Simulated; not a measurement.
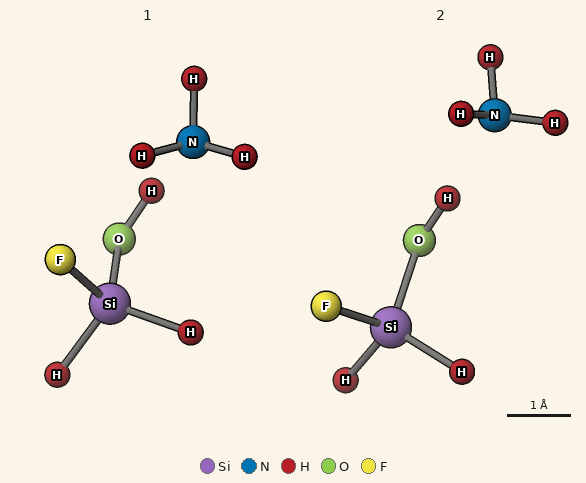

Two geometries of SiNH$_{6}$OF, drawn at one scale. One is the start of a relaxation, the other its converged end. A ball-and-stick model, seen from a free direction.

All numbers below come from an electronic-structure code, RHF/cc-pVDZ. Settings: no spin polarisation; force threshold 0.03 eV/Å; at most 50 steps.

Which geometry has the lower energy?

Answer. Structure 2 is the relaxed one. The run was meant to prepare an end point of a later path (reaction) calculation, from a guessed geometry; whether the relaxed structure still is that end point isn't judged here. The energy falls by 0.146 eV in 22 accepted moves (23 points after the start). Largest force component: 0.93 eV/Å at the start, 0.026 eV/Å at the end. The line search rejected the trial step at point 5 of the run, counted from 0. The F atom moves most after the best rigid fit: 0.86 Å. By element the largest moves are F 0.86 Å, H 0.83 Å, N 0.45 Å, O 0.43 Å, Si 0.43 Å. Some distances before and after: H–N 1.029 → 1.009 Å, F–Si 1.618 → 1.637 Å, H–O 0.952 → 0.961 Å, O–Si 1.642 → 1.638 Å. Among the angles between lasting bonds that change: Si–O–H 111.5° → 117.8°. Cost: 50 s on 1 thread of Arm Neoverse V1, with other jobs on the host, peak memory 0.16 GiB.
